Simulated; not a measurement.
**Correcting a cheap level on N-containing molecules**

The atomisation enthalpy at 298 K in kJ/mol of 6 N-containing molecules: x at BHLYP-D4/def2-TZVPP, y from tabulated heats of molecules and atoms (CRC Handbook of Chemistry and Physics). Shapes, held fixed at every level: PBE0-D4/def2-TZVP. Flexible molecules stand in one conformer, not always the lowest. Computed values hold a harmonic thermal term (PBE0-D4/def2-TZVP) and the atoms' spin-orbit lowering. Programs: an electronic-structure code.

| molecule | x (kJ/mol) | y (kJ/mol) |
| --- | --- | --- |
| C3H4N2 (imidazole) | 3679 | 3835 |
| C4H4N2 (succinonitrile) | 4273 | ? |
| C4H9N (pyrrolidine) | 5163 | 5306 |
| C4H9NO (butyramide) | 5645 | 5833 |
| C4H9NO (isobutyramide) | 5649 | 5834 |
| C5H9N (valeronitrile) | 5831 | 6008 |

Fit y = c + s·x to the known rows and predict y for C4H4N2.


1. Means of the 5 rows: x = 5193.40, y = 5363.2.
2. Σ(Δx)² = 3112379, Σ(Δx·Δy) = 3153828, so the slope is 3153828/3112379 = 1.0133.
3. Intercept: 5363.2 − (1.0133) × 5193.40 = 100.7. The largest residual of the fit is 26.
4. C4H4N2: 100.7 + 1.0133 × 4273 = 4431 kJ/mol.

The tabulated heats give 4475 kJ/mol, so the prediction is off by -44 kJ/mol, more than the largest residual. Uncorrected, BHLYP-D4/def2-TZVPP misses it by -202 kJ/mol, and the other rows by 170 on average. The line removes about 80 % of this miss. Left out in turn, the other rows are missed by 33 kJ/mol on average, so much of the error is systematic among these molecules.

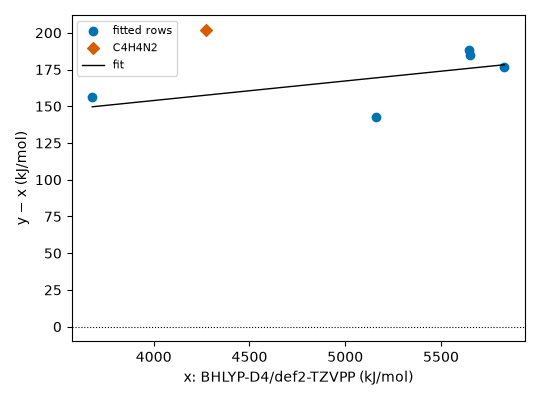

The correction y − x against x, with the fitted line and the withheld molecule.

Wall times with 9 to 15 atoms in the input: BHLYP-D4/def2-TZVPP single point (6 runs), 1.9 to 4.5 s each on 2 to 4 threads, plus one NVIDIA H100 GPU for 3 of the runs; PBE0-D4/def2-TZVP vibrational analysis (6 runs), 82 s to 6.2 min each on 2 to 4 threads, plus one NVIDIA H100 GPU for 3 of the runs. They ran on 2 to 4 threads of various AMD EPYC, Arm Neoverse and Intel Xeon processors, plus one NVIDIA H100 GPU for 6 of the runs. This isn't a like-for-like benchmark. The hosts and some GPUs were shared, and the program was a development build.
